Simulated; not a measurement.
Ca$_{2}$PtS$_{3}$

Input file:

```
crystal:
  lattice:
    - [3.246253044, 1.8742250688, 3.4055452103]
    - [-3.246253044, 1.8742250688, 3.4055452103]
    - [0.0, -3.7484501377, 3.4055452103]
  atoms:
    - { symbol: Ca, position: [0.1561216628, 0.1561216628, 0.1561216628] }
    - { symbol: Ca, position: [0.8438783372, 0.8438783372, 0.8438783372] }
    - { symbol: Pt, position: [0.5, 0.5, 0.5] }
    - { symbol: S, position: [0.5, 0.5, 0.0] }
    - { symbol: S, position: [0.5, 0.0, 0.5] }
    - { symbol: S, position: [0.0, 0.5, 0.5] }
kpoints:
  mp_grid: { grid: [6, 6, 6] }
hamiltonian:
  xc: r2scan
  dispersion: rvv10
scf:
  occupations: { method: fermi_dirac, width: 0.03 }
relax:
  f_tol: 0.01
  cell: {}
  max_steps: 120
output:
  write_density: true
  write_potential: true
  elf: true
  volumetric_format: npy
```

Run with:

```sh
dft run input.yaml --threads 2 --pin off --max-ram 2211MiB --backend cpu --events-out ev --progress --plain --runs-dir out
```

Below, planes, directions and counts refer to the conventional cell (a = 6.61 Å, b = 6.61 Å, c = 10.17 Å, α = 90.00°, β = 90.00°, γ = 120.00°).

The fields are those of the run's last geometry, not of the input's.

Space group R-3m; a cell that goes back to a database of computed crystals (as listed there, or changed since), not necessarily the ambient phase; started from the Mg2SiNi3-166 prototype, which need not be the ambient phase.

The calculation used DFT, r2SCAN+rVV10, plane waves, PAW.

The density is the valence pseudo-density of a PAW calculation; it isn't the true density close to the nuclei.

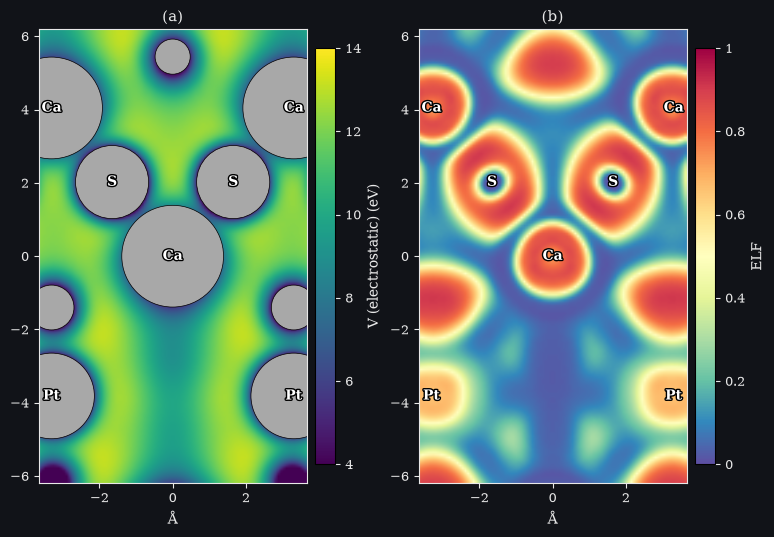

Figure 1. (a) electrostatic potential energy of an electron; (b) electron localisation function on the (101̄) plane of the conventional cell. Grey discs cover the atomic cores in the potential map.

Interpret the plot.

Answer. Atoms in the plane: Ca, Pt and S.
Atoms just off the plane (S, 0.8 Å away) can leave unmarked features too.
Ca–S (2.61 Å): the ELF peaks at about 0.90 in the valence shell of S, 0.8 Å from its nucleus, and is about 0.35 at the midpoint: a largely ionic contact.
The features right at Ca and Pt lie inside the PAW spheres, where the map follows smoothed inner orbitals and isn't to be read closely.
Outside the cores the potential energy rises away from the atoms and is highest about 1.8 Å from the nearest atoms; its zero is arbitrary.

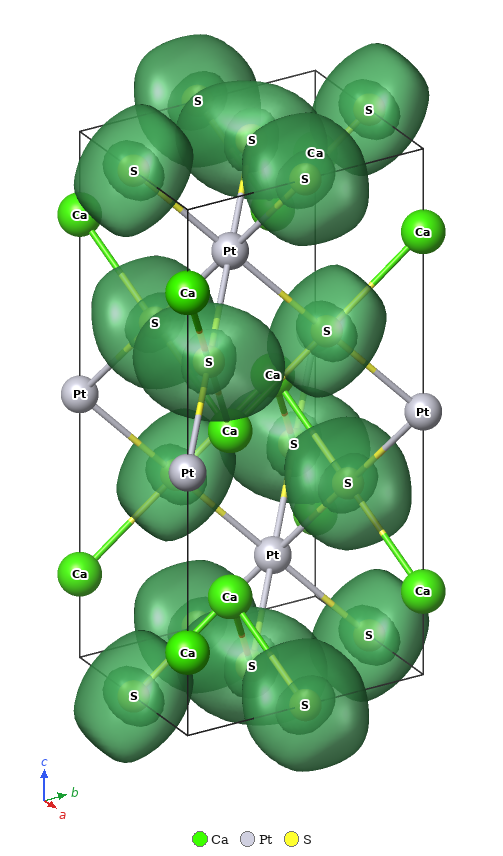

Figure 2. Isosurface of the electron localisation function at 0.7 (green), seen slightly off an axis. Core shells and regions of very low density are left out. Sticks mark near contacts.

Where are the electrons localised?

Answer. The surface consists of nine regions wrapped around S (the valence shell of each), counted in one cell of 18 atoms. Any copies at cell faces, edges or corners count once. Profiles from the grid: Pt–S (2.55 Å): the ELF peaks at about 0.80 in the valence shell of S, 0.8 Å from its nucleus, and drops to about 0.25 between the two atoms.

Run time: the r2SCAN+rVV10 relaxation behind this (6 atoms in its input) took 71 s (wall time) on 2 threads of Arm Neoverse V2, with a peak memory of 0.91 GiB. The host was shared, and the program was a development build.
